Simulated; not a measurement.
# Stretching a chain: zigzag Re chain

Runs of a zigzag Re chain, by PBE; each point is a run of its own. Spin–orbit coupling is left out.

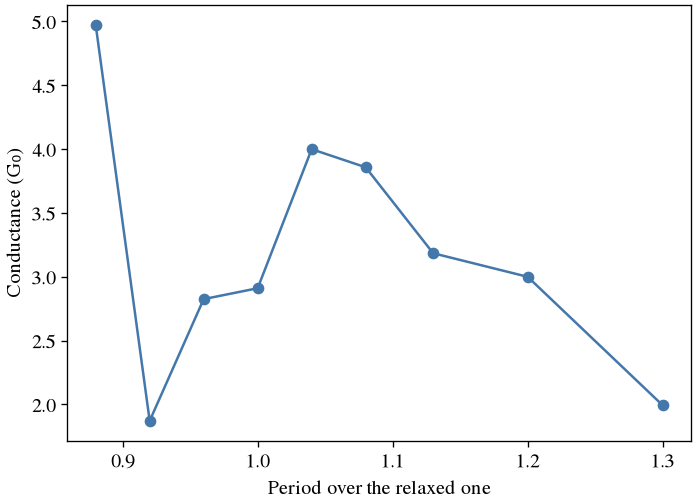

At the relaxed period the conductance is 2.91 G₀; squeezed to 0.88 of it the chain has 4.97 and drawn out to 1.30 it has 1.99. Single conductances are uncertain: the largest of the program's own error estimates, for resonances and band edges, reaches 24 %, and others add to it. The sizes of the chain's magnetic moments add up to 2.5 μB a cell at 0.88 and 3.0 at 1.3. They change most between 1.2 and 1.3, from 0.0 to 3.0 μB, where the conductance goes from 3.00 to 1.99 G₀; runs started from other moments may change elsewhere. The atoms stay evenly spaced along the axis here, where a real chain might bend, pair up or break. The values count the open channels of a perfect chain, without contacts. Thermal smearing or an odd number of channels over both spins keeps some of them from being whole numbers.

| Period over the relaxed one | Conductance (G₀) |
| --- | --- |
| 0.88 | 5.0 |
| 0.92 | 1.9 |
| 0.96 | 2.8 |
| 1 | 2.9 |
| 1.04 | 4.0 |
| 1.08 | 3.9 |
| 1.13 | 3.2 |
| 1.2 | 3.0 |
| 1.3 | 2.0 |

Unless a measurement is named, the values are calculated.

Wall times in the study that this comes from, which may hold more runs than are used here (SCF and transmission, PBE, spin-polarised, Re, 2 atoms, cutoff 420 eV), all on 4 threads of Arm Neoverse V1, shared host:

| k-mesh | runs | wall time |
| --- | --- | --- |
| 1×1×29 | 1 | 58 s |
| 1×1×28 | 1 | 57 s |
| 1×1×27 | 1 | 59 s |
| 1×1×25 | 2 | 58 to 69 s each |
| 1×1×24 | 1 | 71 s |
| 1×1×23 | 1 | 63 s |
| 1×1×21 | 1 | 60 s |
| 1×1×20 | 1 | 2.6 min |
